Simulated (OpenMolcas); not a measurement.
**CH$_{4}$OSi: excited-state calculation (part 1 of 4)**

- system: CH$_{4}$OSi
- method: NEVPT2/ANO-R1, sfX2C (OpenMolcas 26.06)

The geometry comes from this level: PBE0-D4/def2-TZVP.

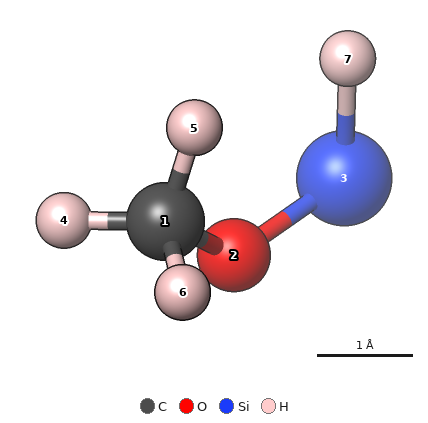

Figure 1. The input geometry (ball-and-stick view, seen at a tilt; atoms are numbered from 1 in the order of the input).

### Results in brief

```json
{"quantity": "outcome", "value": "converged"}
{"quantity": "total energy", "value": "−405.128878 hartree"}
{"quantity": "basis functions", "value": "66"}
{"quantity": "hardware", "value": "1 thread of Intel Xeon @ 2.50GHz (Skylake/Cascade Lake), 176 GiB of memory available, shared host"}
{"quantity": "wall time", "value": "11 s"}
{"quantity": "peak memory", "value": "0.083 GiB"}
```

### Input
```
* CH4OSi NEVPT2

&GATEWAY
  XBAS
  C.ANO-R1
  O.ANO-R1
  Si.ANO-R1
  H.ANO-R1
  End of Basis
  ZMAT
  C1
  O2 1 1.410234
  Si3 2 1.63872 1 130.592
  H4 1 1.092386 2 109.1901 3 120.92578
  H5 1 1.095114 4 109.48344 2 121.61844
  H6 1 1.092454 4 108.53334 5 119.44861
  H7 3 1.551711 2 97.14136 1 -0.00713
  End of ZMAT
  RICD
  FINITE
  RX2C

&SEWARD

&RASSCF
  FILEORB=$CurrDir/step2.RasOrb
  SPIN=1
  NACTEL=8 0 0
  INACTIVE=12
  RAS2=7
  CIROOT=3 3 1
  ORBLISTING=NoCore

&CASPT2
  SC-NEVPT2
  MULTISTATE=all
```

Command:
```bash
export MOLCAS_MEM=1860
pymolcas step7.input > step7.log
```

### Log
```
--- Start Module: gateway ---

                                              &GATEWAY

                       available to each process: 1.9 GB of memory, 1 thread

++    Symmetry information:
      ---------------------

                    Character Table for C1

                             E
                    a        1  x, y, xy, Rz, z, xz, Ry, yz, Rx, I
--

++    Basis set information:
      ----------------------

      Basis set label: C.ANO-R...3S2P1D.

      Electronic valence basis set:
      ------------------
      Associated Effective Charge   6.000000 au
      Associated Actual Charge      6.000000 au
      Nuclear Model: Finite nucleus - Gaussian distribution
        Gaussian exponent, Xi/bohr**(-2):  6.80775E+08

      Shell  nPrim  nBasis  Cartesian Spherical Contaminant
         s      12       3        X
         p       7       2        X
         d       3       1                 X

      Basis set label: O.ANO-R...3S2P1D.

      Electronic valence basis set:
      ------------------
      Associated Effective Charge   8.000000 au
      Associated Actual Charge      8.000000 au
      Nuclear Model: Finite nucleus - Gaussian distribution
        Gaussian exponent, Xi/bohr**(-2):  5.86314E+08

      Shell  nPrim  nBasis  Cartesian Spherical Contaminant
         s      13       3        X
         p       8       2        X
         d       4       1                 X

      Basis set label: SI.ANO-R...4S3P1D.

      Electronic valence basis set:
      ------------------
      Associated Effective Charge  14.000000 au
      Associated Actual Charge     14.000000 au
      Nuclear Model: Finite nucleus - Gaussian distribution
        Gaussian exponent, Xi/bohr**(-2):  4.34677E+08

      Shell  nPrim  nBasis  Cartesian Spherical Contaminant
         s      16       4        X
         p      11       3        X
         d       7       1                 X

      Basis set label: H.ANO-R...2S1P.

      Electronic valence basis set:
      ------------------
      Associated Effective Charge   1.000000 au
      Associated Actual Charge      1.000000 au
      Nuclear Model: Finite nucleus - Gaussian distribution
        Gaussian exponent, Xi/bohr**(-2):  2.12482E+09

      Shell  nPrim  nBasis  Cartesian Spherical Contaminant
         s       7       2        X
         p       4       1        X
--

++    Molecular structure info:
      -------------------------

                    ************************************************
                    **** Cartesian Coordinates / bohr, angstrom ****
                    ************************************************

     Center  Label                x              y              z                     x              y              z
        1      C1               0.000000       0.000000       0.000000              0.000000       0.000000       0.000000
        2      O2               0.000000       0.000000       2.664956              0.000000       0.000000       1.410234
        3      SI3              2.351541       0.000000       4.679901              1.244382       0.000000       2.476497
        4      H4              -1.001954      -1.672435      -0.678546             -0.530211      -0.885015      -0.359071
        5      H5               1.932974      -0.006205      -0.739094              1.022886      -0.003283      -0.391112
        6      H6              -0.991062       1.679034      -0.678637             -0.524447       0.888507      -0.359119
        7      H7               4.521517      -0.000362       2.707684              2.392684      -0.000192       1.432844

                    ***************************************
                    *    InterNuclear Distances / bohr    *
                    ***************************************

               1 C1            2 O2            3 SI3           4 H4            5 H5            6 H6
    1 C1       0.000000
    2 O2       2.664956        0.000000
    3 SI3      5.237482        3.096732        0.000000
    4 H4       2.064310        3.870395        6.538802        0.000000
    5 H5       2.069466        3.914586        5.435140        3.375470        0.000000
    6 H6       2.064439        3.870527        6.534989        3.351487        3.375451        0.000000
    7 H7       5.270262        4.521718        2.932309        6.691122        4.310553        6.684016

               7 H7
    7 H7       0.000000

                    *******************************************
                    *    InterNuclear Distances / angstrom    *
                    *******************************************

               1 C1            2 O2            3 SI3           4 H4            5 H5            6 H6
    1 C1       0.000000
    2 O2       1.410234        0.000000
    3 SI3      2.771556        1.638720        0.000000
    4 H4       1.092386        2.048125        3.460185        0.000000
    5 H5       1.095114        2.071510        2.876152        1.786222        0.000000
    6 H6       1.092454        2.048194        3.458167        1.773531        1.786212        0.000000
    7 H7       2.788903        2.392790        1.551711        3.540789        2.281046        3.537029

               7 H7
    7 H7       0.000000

                    **************************************
                    *    Valence Bond Angles / degree    *
                    **************************************
                          Atom centers                 Phi
                      2 O2       1 C1       4 H4       109.19
                      2 O2       1 C1       5 H5       110.92
                      2 O2       1 C1       6 H6       109.19
                      4 H4       1 C1       5 H5       109.48
                      4 H4       1 C1       6 H6       108.53
                      5 H5       1 C1       6 H6       109.48
--

            Nuclear Potential Energy            101.06991043 au

--- Stop Module: gateway /rc=_RC_ALL_IS_WELL_ ---
--- Module gateway spent 1 second ---

--- Start Module: seward ---

                                              &SEWARD

                       available to each process: 1.9 GB of memory, 1 thread

               SEWARD will generate:
                  Multipole Moment integrals up to order  2
                  Kinetic Energy integrals
                  Nuclear Attraction integrals (finite nuclei - Gaussian type)
                  One-Electron Hamiltonian integrals
                  Velocity integrals
                  Relativistic X2C integrals
                  Orbital angular momentum around (  1.1714   0.0000   2.9027 )
                  Velocity quadrupole around (  1.1714   0.0000   2.9027 )
                  RI decomposed two-electron repulsion integrals stored Cholesky style
                   - acCD auxiliary basis
                   - CD Threshold:   1.00E-04

                   Integrals are discarded if absolute value <: 1.00E-14
                   Integral cutoff threshold is set to       <: 1.00E-16

            Nuclear Potential Energy            101.06991043 au

      Basis set specifications :
      Symmetry species         a
      Basis functions           66

--- Stop Module: seward /rc=_RC_ALL_IS_WELL_ ---
--- Module seward spent 2 seconds ---

--- Start Module: rasscf ---

                                              &RASSCF

                       available to each process: 1.9 GB of memory, 1 thread

      Header of the ONEINT file:
      --------------------------

      OrdInt status: non-squared

      Cartesian coordinates in angstrom:
      -----------------------------------------------------
      No.  Label        X            Y            Z
      -----------------------------------------------------
       1   C1         0.00000000   0.00000000   0.00000000
       2   O2         0.00000000   0.00000000   1.41023400
       3   SI3        1.24438197   0.00000000   2.47649699
       4   H4        -0.53021137  -0.88501472  -0.35907106
       5   H5         1.02288585  -0.00328339  -0.39111180
       6   H6        -0.52444743   0.88850653  -0.35911945
       7   H7         2.39268352  -0.00019160   1.43284449
      -----------------------------------------------------
      Nuclear repulsion energy =  101.06991043

++    Wave function specifications:
      -----------------------------

      Number of closed shell electrons          24
      Number of electrons in active shells       8
      Max number of holes in RAS1 space          0
      Max nr of electrons in RAS3 space          0
      Number of inactive orbitals               12
      Number of active orbitals                  7
      Number of secondary orbitals              47
      Spin quantum number                      0.0
      State symmetry                             1
--

++    Orbital specifications:
      -----------------------

      Symmetry species                           1
                                                 a
      Frozen orbitals                            0
      Inactive orbitals                         12
      Active orbitals                            7
      RAS1 orbitals                              0
      RAS2 orbitals                              7
      RAS3 orbitals                              0
      Secondary orbitals                        47
      Deleted orbitals                           0
      Number of basis functions                 66
--

++    CI expansion specifications:
      ----------------------------

      Number of CSFs                           490
      Number of spin combinations              630
      Number of determinants                  1225
      Number of root(s) required                 3
      Root chosen for geometry opt.              3
      CI roots used                              1     2     3
      weights                                0.333 0.333 0.333
      highest root included in the CI            3
      max. size of the explicit Hamiltonian    200
--

++    Optimization specifications:
      ----------------------------

      RASSCF algorithm: LK RI/DF
      Maximum number of macro iterations       200
      Maximum number of SX iterations          100
      Threshold for RASSCF energy            1.000E-08
      Threshold for max MO rotation          1.000E-01
      Threshold for max BLB element          1.000E-04
      Level shift parameter                  5.000E-01
      Make Quasi-Newton update
--

      The MO-coefficients are taken from the file:
      step2.RasOrb
      Title: RASSCF average (pseudo-natural) orbitals

      Total molecular charge    0.00

      ************************************************************************************************************************
      *                                            Wave function control section                                             *
      ************************************************************************************************************************

                                         RASSCF iterations: Energy and convergence statistics
                                         ----------------------------------------------------

          iter iter root      energy       change     param      element    value   shift minimum  type update hh:mm:ss
 Nr of preliminary CI iterations:   4
        1   1    5    0  -404.58867133    0.00E+00   4.85E-04    8  19 1  5.19E-05   0.31   0.00    SX    NO    0:00:00
        2   1    4    0  -404.58867135   -1.38E-08*  1.60E-04    8  19 1  1.78E-05   0.31   0.00    SX    NO    0:00:00
        3   1    4    0  -404.58867135   -2.02E-09   6.22E-05    8  19 1  7.81E-06   0.31   0.00    SX    NO    0:00:00
        4   5    4    0  -404.58867329   -1.94E-06*  3.85E-04    8  19 1 -4.08E-05   0.31   0.00    SX    NO    0:00:00
        5   1    4    0  -404.58867330   -9.03E-09   1.98E-04    8  19 1 -1.41E-05   0.31   1.43    QN   YES    0:00:00
      Convergence after  5 iterations
        6   3    4    0  -404.58867330   -3.39E-09   1.98E-04    8  19 1 -8.48E-06   0.31   1.43    QN   YES    0:00:00

      ************************************************************************************************************************
                                                      Wave function printout:
                       occupation of active orbitals, and spin coupling of open shells (u,d: Spin up or down)
      ************************************************************************************************************************

      Note: transformation to natural orbitals
      has been made, which may change the order of the CSFs.

      printout of CI-coefficients larger than  0.05 for root  1
      energy=    -404.712958
      conf/sym  1111111     Coeff  Weight
             1  2222000  -0.97912 0.95868
             3  2220200   0.06982 0.00487
             6  2220020   0.08378 0.00702
            52  u22d200  -0.07590 0.00576
           171  0222200   0.06504 0.00423

      printout of CI-coefficients larger than  0.05 for root  2
      energy=    -404.588104
      conf/sym  1111111     Coeff  Weight
             2  222ud00  -0.97227 0.94530
             8  2220u0d  -0.06229 0.00388
            54  u22dud0  -0.16471 0.02713
            55  u22udd0   0.07827 0.00613
           175  022ud20   0.07311 0.00535

      printout of CI-coefficients larger than  0.05 for root  3
      energy=    -404.464957
      conf/sym  1111111     Coeff  Weight
             3  2220200   0.36030 0.12982
             7  222u00d   0.89252 0.79659
            10  2220002  -0.06830 0.00467
            11  22u2d00   0.05465 0.00299
            52  u22d200  -0.07988 0.00638
            62  u22020d  -0.07035 0.00495
            63  u22d0ud   0.13675 0.01870
            65  u22u0dd   0.07231 0.00523
            68  u22d002   0.05172 0.00267
           171  0222200  -0.06211 0.00386
           178  022u20d   0.07773 0.00604
           183  022u02d   0.06351 0.00403

      Natural orbitals and occupation numbers for root  1
      sym 1:   1.977307   1.996852   1.991263   1.953388   0.039443   0.028026   0.013721

      Natural orbitals and occupation numbers for root  2
      sym 1:   1.946547   1.997230   1.994985   0.999684   1.000953   0.047434   0.013167

      Natural orbitals and occupation numbers for root  3
      sym 1:   1.923973   1.997947   1.987861   0.912608   0.320638   0.039509   0.817463

      ************************************************************************************************************************
      *                                                    Final results                                                     *
      ************************************************************************************************************************

++    Final optimization conditions:
      ------------------------------

      Average CI energy                            -404.58867330
      RASSCF energy for state  3                   -404.46495733
      Super-CI energy                                -0.00000000
      RASSCF energy change                            0.00000000
      Max change in MO coefficients              -1.484E-04
      Max non-diagonal density matrix element     1.985E-04
      Maximum BLB matrix element                 -8.478E-06
      (orbital pair   8,  19 in symmetry   1)
      Norm of electronic gradient            5.930E-02
--

      Final state energy(ies):
      ------------------------

::    RASSCF root number  1 Total energy:   -404.71295815
::    RASSCF root number  2 Total energy:   -404.58810442
::    RASSCF root number  3 Total energy:   -404.46495733

++    Molecular orbitals:
      -------------------

      Pseudonatural active orbitals and approximate occupation numbers

      Molecular orbitals for symmetry species 1: a

      Orbital                 1         2         3         4         5         6         7         8         9        10
      Energy           -68.9662  -20.5669  -11.2849   -6.1706   -4.2475   -4.2463   -4.2460   -1.2393   -0.8812   -0.6282
      Occ. No.           2.0000    2.0000    2.0000    2.0000    2.0000    2.0000    2.0000    2.0000    2.0000    2.0000
```
